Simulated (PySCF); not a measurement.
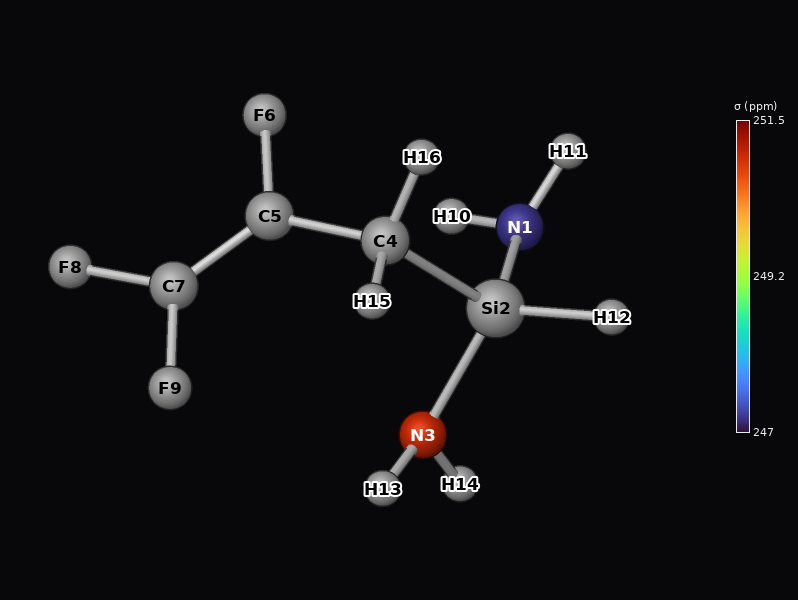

Atoms are coloured by their isotropic NMR shieldings (N only, the others grey). The geometry was computed by an optimisation with GFN2-xTB. No frequency run is at hand to confirm it as a minimum. Properties computed with GIAO PBE0/pcSseg-1 NMR shielding, non-relativistic, gas phase (PySCF 2.14.0).

Give the isotropic NMR shieldings of the N atoms atom by atom.

```tsv
atom	σ (ppm)
N1	247.2
N3	251.0
```

The geometry is semi-empirical. Around Si such bond lengths and angles can be off by a tenth of an ångström or more and by several degrees, and values that hang on the shape move with them.

Timing: the PBE0/pcSseg-1 NMR shielding run behind this (16 atoms in its input) took 61 s on one thread of Arm Neoverse N1, with a peak memory of 0.85 GiB. The host was shared, so the time is rough.
